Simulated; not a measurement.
**Molecular dynamics, with input and output: BH4Br (part 4 of 4)**

BH4Br; RKS revPBE/def2-TZVP. It belongs to a series of runs on one base structure; here: dynamics from the highest image of the converged band.

Geometry of the input (Å):
```
B  -0.0303  -0.0075  0.1024
H  -0.0390  0.3873  1.2703
H  1.0112  0.0900  -0.4789
H  -1.0976  -0.1010  -0.4305
Br 0.2025  -2.4175  0.8607
H  0.0892  -1.0366  1.4652
```

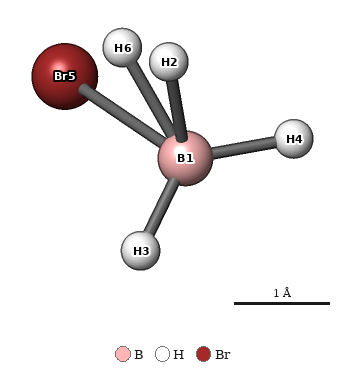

**Figure 1.** The geometry at step 164 of the log (ball-and-stick view, seen at a tilt; atoms are numbered from 1 in the order of the input).

### Trajectory as extended XYZ, continued
```
6
Properties=species:S:1:pos:R:3:forces:R:3 step=128 time_fs=64.0 energy=-70780.63109 temperature=108.7
B    -0.0261   -0.1212    0.1338    0.2419  -0.2657  -0.2688
H    -0.0078    0.2740    1.3290   -0.1286   0.1555  -0.0757
H     1.0323    0.0369   -0.4110   -0.1314   0.0498   0.0701
H    -1.0905   -0.1331   -0.4224    0.0827   0.0650   0.2567
Br    0.2009   -2.4013    0.8555    0.0027  -0.1317  -0.1497
H     0.1101   -0.9015    1.4021   -0.0673   0.1272   0.1673
6
Properties=species:S:1:pos:R:3:forces:R:3 step=131 time_fs=65.5 energy=-70780.62513 temperature=97.3
B    -0.0276   -0.1280    0.1316    0.3446  -0.2412   0.3177
H     0.0023    0.2727    1.3505   -0.1794   0.0335  -0.3786
H     1.0268    0.0419   -0.3882    0.1200   0.0805  -0.1094
H    -1.0792   -0.1370   -0.4202   -0.1963   0.0811   0.1479
Br    0.2007   -2.4005    0.8553    0.0142  -0.1503  -0.1871
H     0.1253   -0.8885    1.3982   -0.1030   0.1965   0.2096
6
Properties=species:S:1:pos:R:3:forces:R:3 step=134 time_fs=67.0 energy=-70780.61511 temperature=78.2
B    -0.0285   -0.1354    0.1300    0.4374  -0.2710   0.7170
H     0.0086    0.2722    1.3641   -0.2107  -0.0473  -0.5236
H     1.0238    0.0487   -0.3676    0.3077   0.1045  -0.2492
H    -1.0721   -0.1392   -0.4147   -0.4183   0.0932   0.0489
Br    0.2005   -2.3998    0.8550    0.0221  -0.1115  -0.2074
H     0.1382   -0.8714    1.3987   -0.1381   0.2321   0.2143
6
Properties=species:S:1:pos:R:3:forces:R:3 step=137 time_fs=68.5 energy=-70780.61899 temperature=85.7
B    -0.0284   -0.1433    0.1298    0.4980  -0.3410   0.7845
H     0.0104    0.2707    1.3667   -0.2176  -0.0645  -0.4892
H     1.0271    0.0577   -0.3523    0.3079   0.0981  -0.2923
H    -1.0737   -0.1393   -0.4081   -0.4439   0.1017   0.0316
Br    0.2004   -2.3991    0.8547    0.0271  -0.0207  -0.2118
H     0.1482   -0.8493    1.4037   -0.1715   0.2264   0.1772
6
Properties=species:S:1:pos:R:3:forces:R:3 step=140 time_fs=70.0 energy=-70780.63806 temperature=122.3
B    -0.0274   -0.1519    0.1311    0.5068  -0.4339   0.5278
H     0.0076    0.2680    1.3591   -0.2012  -0.0133  -0.2970
H     1.0368    0.0688   -0.3432    0.1133   0.0529  -0.2370
H    -1.0844   -0.1372   -0.4006   -0.2481   0.1029   0.1077
Br    0.2002   -2.3984    0.8543    0.0296   0.1028  -0.2075
H     0.1544   -0.8223    1.4125   -0.2005   0.1886   0.1059
6
Properties=species:S:1:pos:R:3:forces:R:3 step=143 time_fs=71.5 energy=-70780.65600 temperature=156.9
B    -0.0253   -0.1614    0.1335    0.4650  -0.5440   0.1014
H     0.0005    0.2651    1.3452   -0.1677   0.0919  -0.0028
H     1.0487    0.0809   -0.3390   -0.1606  -0.0152  -0.1316
H    -1.1004   -0.1330   -0.3907    0.0547   0.0926   0.2190
Br    0.2000   -2.3977    0.8538    0.0291   0.2350  -0.2049
H     0.1564   -0.7914    1.4235   -0.2206   0.1397   0.0189
6
Properties=species:S:1:pos:R:3:forces:R:3 step=146 time_fs=73.0 energy=-70780.66630 temperature=177.1
B    -0.0223   -0.1719    0.1360    0.3910  -0.6657  -0.2810
H    -0.0103    0.2642    1.3312   -0.1253   0.2095   0.2958
H     1.0573    0.0927   -0.3377   -0.3719  -0.0771  -0.0343
H    -1.1152   -0.1268   -0.3762    0.3089   0.0715   0.2913
Br    0.1999   -2.3969    0.8533    0.0248   0.3555  -0.2141
H     0.1536   -0.7574    1.4350   -0.2275   0.1062  -0.0578
6
Properties=species:S:1:pos:R:3:forces:R:3 step=149 time_fs=74.5 energy=-70780.68212 temperature=207.8
B    -0.0186   -0.1838    0.1380    0.3020  -0.7821  -0.4393
H    -0.0237    0.2677    1.3234   -0.0785   0.2792   0.4793
H     1.0581    0.1030   -0.3372   -0.4310  -0.1073   0.0171
H    -1.1236   -0.1190   -0.3555    0.4101   0.0462   0.2824
Br    0.1997   -2.3960    0.8527    0.0163   0.4527  -0.2425
H     0.1460   -0.7210    1.4453   -0.2188   0.1114  -0.0970
6
Properties=species:S:1:pos:R:3:forces:R:3 step=152 time_fs=76.0 energy=-70780.71504 temperature=271.4
B    -0.0142   -0.1973    0.1392    0.2047  -0.8812  -0.3053
H    -0.0388    0.2771    1.3257   -0.0265   0.2601   0.4760
H     1.0499    0.1110   -0.3364   -0.3164  -0.0917   0.0100
H    -1.1235   -0.1103   -0.3289    0.3271   0.0265   0.1891
Br    0.1996   -2.3950    0.8521    0.0042   0.5257  -0.2925
H     0.1337   -0.6822    1.4536   -0.1931   0.1607  -0.0774
6
Properties=species:S:1:pos:R:3:forces:R:3 step=155 time_fs=77.5 energy=-70780.75726 temperature=352.8
B    -0.0094   -0.2125    0.1398    0.1016  -0.9730   0.0350
H    -0.0545    0.2920    1.3379    0.0303   0.1710   0.3162
H     1.0352    0.1170   -0.3355   -0.0719  -0.0321  -0.0420
H    -1.1166   -0.1009   -0.2984    0.0985   0.0201   0.0400
Br    0.1994   -2.3939    0.8514   -0.0097   0.5833  -0.3601
H     0.1172   -0.6398    1.4603   -0.1488   0.2307   0.0109
6
Properties=species:S:1:pos:R:3:forces:R:3 step=158 time_fs=79.0 energy=-70780.79441 temperature=424.7
B    -0.0044   -0.2297    0.1405   -0.0010  -1.0691   0.3895
H    -0.0696    0.3105    1.3569    0.0813   0.0890   0.0980
H     1.0189    0.1224   -0.3355    0.1929   0.0450  -0.0965
H    -1.1076   -0.0911   -0.2669   -0.1655   0.0250  -0.1124
Br    0.1993   -2.3926    0.8506   -0.0236   0.6388  -0.4365
H     0.0976   -0.5926    1.4674   -0.0842   0.2713   0.1579
6
Properties=species:S:1:pos:R:3:forces:R:3 step=161 time_fs=80.5 energy=-70780.82674 temperature=487.3
B     0.0006   -0.2491    0.1420   -0.0967  -1.1444   0.5824
H    -0.0829    0.3312    1.3780    0.1089   0.1054  -0.0924
H     1.0065    0.1288   -0.3375    0.3363   0.0899  -0.0951
H    -1.1020   -0.0808   -0.2378   -0.3137   0.0229  -0.2111
Br    0.1992   -2.3911    0.8496   -0.0353   0.7028  -0.5108
H     0.0762   -0.5396    1.4779    0.0005   0.2233   0.3270
6
Properties=species:S:1:pos:R:3:forces:R:3 step=164 time_fs=82.0 energy=-70780.86249 temperature=556.4
B     0.0053   -0.2707    0.1445   -0.1857  -1.1432   0.5678
H    -0.0939    0.3543    1.3972    0.1034   0.2595  -0.2193
H     1.0011    0.1369   -0.3414    0.2799   0.0587  -0.0055
H    -1.1028   -0.0700   -0.2131   -0.2509  -0.0123  -0.2302
Br    0.1990   -2.3894    0.8485   -0.0435   0.7784  -0.5715
H     0.0548   -0.4821    1.4954    0.0968   0.0588   0.4588
6
Properties=species:S:1:pos:R:3:forces:R:3 step=167 time_fs=83.5 energy=-70780.90164 temperature=632.1
B     0.0098   -0.2946    0.1482   -0.2688  -1.0290   0.4459
H    -0.1027    0.3831    1.4118    0.0824   0.4487  -0.2853
H     1.0015    0.1462   -0.3453    0.0758  -0.0495   0.1431
H    -1.1087   -0.0596   -0.1933   -0.0204  -0.0913  -0.1914
Br    0.1988   -2.3875    0.8473   -0.0477   0.8585  -0.6082
H     0.0355   -0.4233    1.5226    0.1786  -0.1375   0.4958
6
Properties=species:S:1:pos:R:3:forces:R:3 step=170 time_fs=85.0 energy=-70780.94302 temperature=712.1
B     0.0136   -0.3205    0.1528   -0.3390  -0.8163   0.3519
H    -0.1097    0.4212    1.4204    0.0869   0.4271  -0.2867
H     1.0034    0.1544   -0.3462   -0.1432  -0.1911   0.2820
H    -1.1151   -0.0511   -0.1776    0.2371  -0.1967  -0.1391
Br    0.1986   -2.3854    0.8459   -0.0483   0.9262  -0.6145
H     0.0199   -0.3672    1.5603    0.2065  -0.1492   0.4064
6
Properties=species:S:1:pos:R:3:forces:R:3 step=173 time_fs=86.5 energy=-70780.98605 temperature=795.3
B     0.0169   -0.3481    0.1582   -0.3830  -0.5724   0.3404
H    -0.1148    0.4680    1.4230    0.1296   0.0959  -0.1956
H     1.0025    0.1585   -0.3410   -0.2640  -0.3093   0.3554
H    -1.1165   -0.0469   -0.1649    0.3917  -0.2934  -0.1048
Br    0.1984   -2.3831    0.8444   -0.0455   0.9604  -0.5926
H     0.0087   -0.3138    1.6065    0.1710   0.1187   0.1972
6
Properties=species:S:1:pos:R:3:forces:R:3 step=176 time_fs=88.0 energy=-70781.02725 temperature=875.1
B     0.0193   -0.3769    0.1642   -0.3883  -0.3910   0.3806
H    -0.1171    0.5168    1.4214    0.1695  -0.2921  -0.0269
H     0.9961    0.1560   -0.3284   -0.2368  -0.3605   0.3443
H    -1.1097   -0.0490   -0.1545    0.3806  -0.3474  -0.0971
Br    0.1982   -2.3804    0.8426   -0.0388   0.9475  -0.5512
H     0.0012   -0.2578    1.6569    0.1137   0.4435  -0.0496
6
Properties=species:S:1:pos:R:3:forces:R:3 step=179 time_fs=89.5 energy=-70781.07192 temperature=961.4
B     0.0210   -0.4064    0.1709   -0.3502  -0.3360   0.4182
H    -0.1158    0.5597    1.4193    0.1624  -0.4118   0.1211
H     0.9848    0.1459   -0.3085   -0.0697  -0.3280   0.2599
H    -1.0950   -0.0584   -0.1462    0.2056  -0.3400  -0.1112
Br    0.1980   -2.3776    0.8408   -0.0283   0.8844  -0.4964
H    -0.0039   -0.1926    1.7064    0.0801   0.5314  -0.1916
6
Properties=species:S:1:pos:R:3:forces:R:3 step=182 time_fs=91.0 energy=-70781.11756 temperature=1049.4
B     0.0219   -0.4367    0.1785   -0.2753  -0.3848   0.4122
H    -0.1111    0.5944    1.4195    0.0954  -0.1301   0.1204
H     0.9722    0.1289   -0.2830    0.1792  -0.2295   0.1359
H    -1.0760   -0.0751   -0.1404   -0.0739  -0.2758  -0.1349
Br    0.1978   -2.3744    0.8388   -0.0147   0.7694  -0.4224
H    -0.0072   -0.1166    1.7522    0.0893   0.2508  -0.1112
6
Properties=species:S:1:pos:R:3:forces:R:3 step=185 time_fs=92.5 energy=-70781.14667 temperature=1105.9
B     0.0224   -0.4677    0.1870   -0.1833  -0.4126   0.3312
H    -0.1044    0.6266    1.4220    0.0020   0.3439  -0.0446
H     0.9634    0.1069   -0.2546    0.4043  -0.1188   0.0221
H    -1.0586   -0.0976   -0.1374   -0.3428  -0.1863  -0.1479
Br    0.1975   -2.3711    0.8366    0.0017   0.5871  -0.3152
H    -0.0085   -0.0356    1.7959    0.1182  -0.2132   0.1546
6
Properties=species:S:1:pos:R:3:forces:R:3 step=188 time_fs=94.0 energy=-70781.16818 temperature=1147.7
B     0.0224   -0.4995    0.1960   -0.1041  -0.2609   0.1428
H    -0.0976    0.6657    1.4237   -0.0367   0.4488  -0.0916
H     0.9631    0.0823   -0.2256    0.4894  -0.0610  -0.0348
H    -1.0484   -0.1242   -0.1376   -0.4662  -0.1165  -0.1254
Br    0.1973   -2.3676    0.8344    0.0221   0.3104  -0.1662
H    -0.0074    0.0415    1.8427    0.0953  -0.3209   0.2752
6
Properties=species:S:1:pos:R:3:forces:R:3 step=191 time_fs=95.5 energy=-70781.19053 temperature=1190.5
B     0.0222   -0.5318    0.2054   -0.0605   0.1324  -0.1757
H    -0.0914    0.7135    1.4241    0.0017   0.0429   0.2021
H     0.9730    0.0562   -0.1973    0.3831  -0.0823  -0.0210
H    -1.0478   -0.1534   -0.1404   -0.3776  -0.0909  -0.0529
Br    0.1971   -2.3641    0.8322    0.0484  -0.0754   0.0229
H    -0.0043    0.1126    1.8947    0.0049   0.0732   0.0247
6
Properties=species:S:1:pos:R:3:forces:R:3 step=194 time_fs=97.0 energy=-70781.19299 temperature=1195.3
B     0.0220   -0.5638    0.2143   -0.0519   0.6836  -0.6001
H    -0.0852    0.7623    1.4289    0.0387  -0.3121   0.5288
H     0.9909    0.0283   -0.1693    0.1414  -0.1445   0.0353
H    -1.0552   -0.1846   -0.1442   -0.1368  -0.0919   0.0557
Br    0.1969   -2.3605    0.8300    0.0807  -0.5623   0.2455
H    -0.0011    0.1851    1.9473   -0.0721   0.4272  -0.2653
6
Properties=species:S:1:pos:R:3:forces:R:3 step=197 time_fs=98.5 energy=-70781.18074 temperature=1171.6
B     0.0216   -0.5944    0.2221   -0.0597   1.2528  -1.0442
H    -0.0783    0.8052    1.4445    0.0190  -0.2331   0.5083
H     1.0118   -0.0027   -0.1406   -0.1181  -0.1783   0.0876
H    -1.0654   -0.2177   -0.1469    0.1206  -0.0787   0.1607
Br    0.1967   -2.3571    0.8278    0.1175  -1.1302   0.4939
H     0.0007    0.2662    1.9947   -0.0793   0.3675  -0.2063
6
Properties=species:S:1:pos:R:3:forces:R:3 step=200 time_fs=100.0 energy=-70781.15363 temperature=1119.1
B     0.0210   -0.6226    0.2278   -0.0673   1.7409  -1.4012
H    -0.0710    0.8436    1.4703   -0.0447   0.1829   0.0897
H     1.0304   -0.0373   -0.1101   -0.2900  -0.1314   0.0991
H    -1.0733   -0.2525   -0.1462    0.2748  -0.0200   0.2192
Br    0.1965   -2.3540    0.8257    0.1571  -1.7525   0.7554
H     0.0008    0.3546    2.0383   -0.0298  -0.0199   0.2378
```

### Results in brief

```json
{"quantity": "outcome", "value": "finished"}
{"quantity": "mean temperature over the second half", "value": "456 K"}
{"quantity": "trajectory", "value": "200 steps, 100 fs"}
{"quantity": "ensemble", "value": "nve"}
{"quantity": "temperature in the input", "value": "100.0 K"}
{"quantity": "time step", "value": "0.5 fs"}
{"quantity": "potential energy (last step)", "value": "−70781.1537 eV"}
{"quantity": "mean-field energy (last step)", "value": "−70781.1537 eV"}
{"quantity": "largest force (length of the vector) (last step)", "value": "2.236 eV/Å"}
{"quantity": "hardware", "value": "2 threads of Intel Xeon @ 2.50GHz (Skylake/Cascade Lake), 32 GiB of memory available, shared host"}
{"quantity": "wall time", "value": "6.5 min (CPU time 12 min)"}
{"quantity": "peak memory", "value": "0.17 GiB"}
```

### Notes

So short a trajectory is not equilibrated.
